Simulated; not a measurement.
# Single-point calculation of Eu

System: Eu (Fm-3m, 1 atom in the cell).
Method: DFT, PBE, PAW with the program's default frozen-core files, scalar-relativistic, spin-polarised.

Its volume is 0.69 times that of the source entry. It belongs to a series of runs on one base structure; here: volume scaled by 0.685, to set the pressure. Figures and captions count atoms from 1; the log counts them from 0 in places.

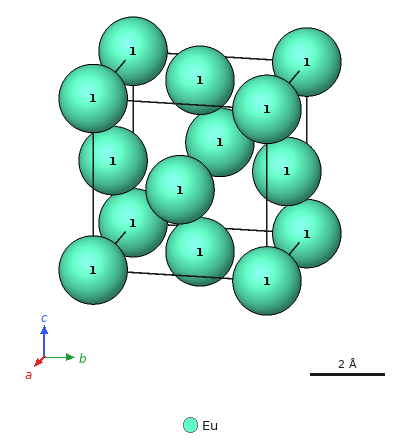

Fig. 1: The input geometry (spheres-only view of the cell 4 times as large as that of the calculation, set on its symmetry axes, seen slightly off an axis; atoms are numbered from 1 in the order of the input). An atom can appear more than once, as a periodic image.

## Input file
```yaml
crystal:
  lattice:
    - [0.0, 2.4219503828, 2.4219503828]
    - [2.4219503828, 0.0, 2.4219503828]
    - [2.4219503828, 2.4219503828, 0.0]
  atoms:
    - { symbol: Eu, position: [0.0, 0.0, 0.0], spin: 7.0 }
magnetization:
  spin_polarized: true
kpoints:
  mp_grid: { grid: [14, 14, 14] }
scf:
  occupations: { method: fermi_dirac, width: 0.08 }
hamiltonian:
  xc: pbe
  pseudopotentials: { kind: paw }
output:
  forces: true
  stress: true
  eigenvalues: true
```

Launch command:
```bash
dft run input.yaml --threads 2 --pin off --max-ram 7168MiB --backend cpu --events-out ev --progress --plain --runs-dir out
```

## Output
```
Engine: dft, aarch64-unknown-linux-gnu
Pseudopotentials: kind: paw
Pseudopotential: Eu, paw, valence charge 17, recommended cutoff 420 eV (normal), Eu.paw
Functional definition: PBE
  parameter kappa = 0.804
  parameter beta = 0.06672455060314922
  exchange = pbe_x(kappa = kappa, mu = beta*pi^2/3)
  correlation = pbe_c(beta = beta)
Crystal: 1 atoms, lattice volume = 28.414 Å³
Basis set: ecut = 420 eV, 537 PW (Γ), exchange–correlation on 48×48×48 points (8 copies of the dense FFT grid, shifted against one another)
Bands: 16, of which v1, the nominal top of the filled ones, is band 9 counted from 1 (8 counted from 0)
Symmetry: 48 space group operations
Space group: Fm-3m (ITA 225), of the structure as read, at distance tolerance 3.1e-5 Å
Magnetic group: BNS 225.116 (UNI 1618), of the structure as read, at distance tolerance 3.1e-5 Å
k-points: 104 of 2744
Non-local potential: Eu, projectors of the file, l = 0: 3, l = 1: 2, l = 2: 2, l = 3: 3
PAW form: soft (Blöchl's): semilocal exchange-correlation on the pseudo side does not see the compensation charge
PAW one-centre angular grid: Eu, 590 points (default); XC on 64 Gauss nodes
Initial density: superposition of atomic densities (chi_scale 0.1, normalization cell)
Starting moments: Σ|m| = 7 μB on 1 of 1 site
Initial wavefunctions: pseudopotential atomic-orbital guess
Functional: x = pbe(κ = 0.804, μ = 0.2195149727645171), c = pbe(β = 0.06672455060314922)
iter 1 solved again at ethr=3.01e-5 eV; its pass at ethr=3.10e-3 eV (dr2=5.12e-3 eV) is discarded
SCF iter   1: F=—  HF=-8765.660613 eV  |F-HF|=—  |Δ(HF+E_count)|=         —  Δρ=2.92e-2 (↑2.92e-2 ↓2.42e-2)  dr2=5.18e-3  dr2_m=1.83e-1  M=7.068 μB ∫|m|=7.068 μB  β_m=0.30  ethr=3.01e-5  ⟨swp⟩=1.3  Hψ=19892  notcnv=0
Mixer restart at iter 1: flushing history
preconditioner: auto → none  [metal: Δε(μ)=0.034 eV  Ē_g=11.898 eV  σ=0.080 eV  W_gap=0.11  n_scr=8 (ndim 8)  ℏωp=27.0 eV  f_vac=0.000  D(μ)=3.41/eV (n_scr^D=58)  sad-step TF]
SCF iter   2: F=—  HF=-8765.809305 eV  |F-HF|=—  |Δ(HF+E_count)|=   1.49e-1  Δρ=2.12e-2 (↑2.12e-2 ↓1.73e-2)  dr2=3.39e-3  dr2_m=9.46e-2  M=7.088 μB ∫|m|=7.088 μB  β_m=0.60  ethr=3.01e-5  ⟨swp⟩=2.5  Hψ=6582  notcnv=0
SCF iter   3: F=—  HF=-8766.049174 eV  |F-HF|=—  |Δ(HF+E_count)|=   2.40e-1  Δρ=1.33e-2 (↑1.33e-2 ↓2.64e-3)  dr2=2.86e-2  dr2_m=1.52e-2  M=7.187 μB ∫|m|=7.187 μB  β_m=0.80  ethr=2.00e-5  ⟨swp⟩=2.3  Hψ=7621  notcnv=0
SCF iter   4: F=—  HF=-8766.125430 eV  |F-HF|=—  |Δ(HF+E_count)|=   7.63e-2  Δρ=3.09e-3 (↑3.09e-3 ↓1.98e-3)  dr2=6.04e-4  dr2_m=1.16e-3  M=7.231 μB ∫|m|=7.231 μB  β_m=0.90  ethr=2.00e-5  ⟨swp⟩=3.0  Hψ=8322  notcnv=0
SCF iter   5: F=—  HF=-8766.160928 eV  |F-HF|=—  |Δ(HF+E_count)|=   3.55e-2  Δρ=5.08e-3 (↑5.08e-3 ↓8.15e-4)  dr2=6.40e-3  dr2_m=1.67e-3  M=7.311 μB ∫|m|=7.311 μB  β_m=0.80  ethr=3.55e-6  ⟨swp⟩=2.2  Hψ=7289  notcnv=0  recentre
SCF iter   6: F=—  HF=-8766.171806 eV  |F-HF|=—  |Δ(HF+E_count)|=   1.09e-2  Δρ=5.55e-4 (↑5.55e-4 ↓4.75e-4)  dr2=2.09e-5  dr2_m=4.66e-5  M=7.342 μB ∫|m|=7.342 μB  β_m=0.97  ethr=3.55e-6  ⟨swp⟩=3.2  Hψ=7816  notcnv=0
SCF iter   7: F=—  HF=-8766.171643 eV  |F-HF|=—  |Δ(HF+E_count)|=   1.62e-4  Δρ=9.78e-5 (↑9.78e-5 ↓5.31e-5)  dr2=1.19e-6  dr2_m=1.04e-6  M=7.374 μB ∫|m|=7.374 μB  β_m=0.99  ethr=1.23e-7  ⟨swp⟩=3.2  Hψ=8741  notcnv=0
SCF iter   8: F=—  HF=-8766.171648 eV  |F-HF|=—  |Δ(HF+E_count)|=   4.34e-6  Δρ=2.80e-5 (↑2.80e-5 ↓2.37e-5)  dr2=7.56e-8  dr2_m=1.60e-7  M=7.376 μB ∫|m|=7.376 μB  β_m=0.99  ethr=7.01e-9  ⟨swp⟩=2.1  Hψ=5099  notcnv=0
SCF iter   9: F=—  HF=-8766.171649 eV  |F-HF|=—  |Δ(HF+E_count)|=   9.33e-7  Δρ=1.62e-5 (↑1.62e-5 ↓6.42e-6)  dr2=4.34e-8  dr2_m=2.42e-8  M=7.377 μB ∫|m|=7.377 μB  β_m=1.00  ethr=4.45e-10  ⟨swp⟩=2.7  Hψ=5360  notcnv=0
SCF iter  10: F=-8766.171649 eV  HF=-8766.171649 eV  |F-HF|=1.73e-10  |Δ(HF+E_count)|=   2.15e-7  Δρ=6.87e-7 (↑6.87e-7 ↓5.46e-7)  dr2=8.52e-11  dr2_m=6.98e-11  M=7.377 μB ∫|m|=7.377 μB  ethr=2.55e-10  ⟨swp⟩=4.0  Hψ=15817  notcnv=0
SCF 1 converged in 10 iterations: F = -8766.171649 eV  dr2 = 8.52e-11
  greatest PAW one-centre occupation: 1.002 electrons in one spin orbital (limit 2), on the Eu atom at site 0 (counted from 0), in its partial waves of l = 0
```

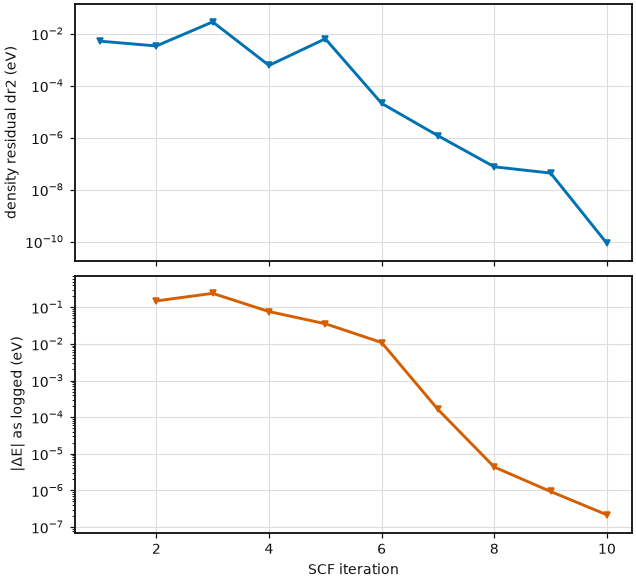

Fig. 2: Convergence of the self-consistent field: density residual dr2 and size of the energy change against the SCF iteration. The residual falls unevenly and jumps up by a factor of two or more 2 times on the way down.

```
SCF converged after 10 iterations
Magnetization: 7.3771 μB (12.1885 up, 4.8115 down)
Absolute magnetization: 7.3771 μB (∫|ρ↑−ρ↓|, with the PAW one-centre terms)
Spin contamination: 0.0069 ħ² per cell (⟨S²⟩ above its minimum at these occupations)
Per-site moments (μB) at R_I (Å): [(7.029687813500239, 1.4128764699845684)]
Free energy (F): -8766.171649 eV
Harris-Foulkes:  -8766.171649 eV  (|F-HF|=1.73e-10)
Internal energy: -8766.131638 eV  (E = F + TS)
E sigma→0 (E₀):  -8766.151643 eV
Entropy (-TS):   -0.040011 eV (-40.011 meV/atom)
Fermi energy:    14.223993 eV
--- Per-component energies (eV) ---
  E_band       = 42.133981
  E_kinetic    = 360.384256
  E_local      = -1753.976630  (includes V_loc(G=0)·N_el)
  E_nonlocal   = 462.664499
  E_hartree    = 697.670578
  E_xc         = -181.296857
  E_vxc        = -208.257887  (∫ρ·V_xc dr)
  E_paw        = -6382.101520  (= ΣΔE_a)
  E_vpaw       = -214.021776  (= ΣTr[D̂ρ^β])
  E_aug_tail   = -0.000000  (compensation charges beyond the density's cutoff)
  E_ewald      = -1969.475964
  E_smearing   = -0.040011  (= −TS)
  E_closure    = -0.000000  (closes the sum)
  Σ components = -8766.171649   (vs F -8766.171649, Δ=0.00e0)
--- Forces (eV/Å), atoms counted from 1 ---
  atom   1  Eu     0.00000000     0.00000000     0.00000000
  max |Σ_I F_I| component: 2.47e-32 eV/Å
--- Stress (GPa, compression-positive) ---
       10.791520      -0.000000       0.000000
        0.000000      10.791520      -0.000000
       -0.000000      -0.000000      10.791520
  P = ⅓ Tr σ = 10.7915 GPa (107.915 kbar)
--- Band table (eV; the first three rows and the last of 208) ---
  k-point 0 ↑: bands = ["-27.2316", "-5.2754", "-5.2754", "-5.2754", "9.4489", "13.3387", "13.6002", "13.6002", "13.6002", "13.8696", "13.8696", "13.8696", "16.1996", "16.1996", "16.1996", "19.1553"]
  k-point 1 ↑: bands = ["-27.2234", "-5.3570", "-5.2848", "-5.2848", "9.6291", "13.3310", "13.5927", "13.6072", "13.6072", "13.8430", "13.8430", "13.8701", "16.0644", "16.3030", "16.3030", "19.0552"]
  k-point 2 ↑: bands = ["-27.2003", "-5.5790", "-5.3107", "-5.3107", "10.1258", "13.3160", "13.5715", "13.6270", "13.6270", "13.7818", "13.7818", "13.8716", "15.7563", "16.5332", "16.5332", "18.8796"]
  k-point 103 ↓: bands = ["-23.8838", "-4.0224", "-3.8069", "-3.4474", "14.0406", "15.6073", "16.6502", "17.4472", "18.2601", "18.2640", "18.5086", "18.5808", "18.5836", "18.7152", "19.9690", "23.7980"]
```

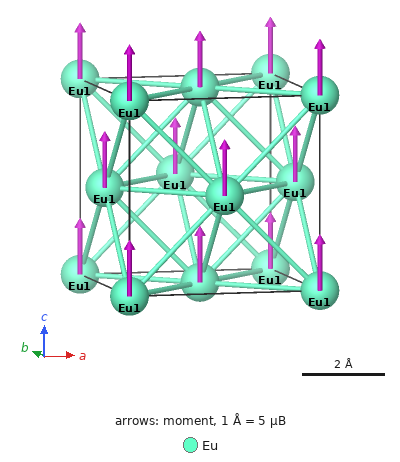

Fig. 3: Magnetic moments of the sites as pink arrows (ball-and-stick view of the cell 4 times as large as that of the calculation, set on its symmetry axes, seen slightly off an axis; atoms are numbered from 1 in the order of the input); small moments hardly show. The run is collinear, so the axis drawn is arbitrary. Site moments: Eu1 (7.03 μB). They are counted near the atoms and needn't add up to the moment of the cell.

## Results in brief

- outcome: converged
- space group (tolerance 0.01 Å): Fm-3m (225)
- electrons treated: 17
- free energy: −8766.1716 eV
- Fermi energy: 14.224 eV
- net moment of the cell: 7.38 μB
- integrated absolute moment: 7.38 μB
- pressure: 10.79 GPa
- largest force (length of the vector): under 0.001 eV/Å
- hardware: 2 threads of Arm Neoverse V1, 24 GiB of memory available, shared host
- wall time: 5 s (CPU time 9.2 s)
- peak memory: 0.39 GiB

## Remarks

The cell is under a pressure of 10.8 GPa at this level, so it is not at its equilibrium volume.
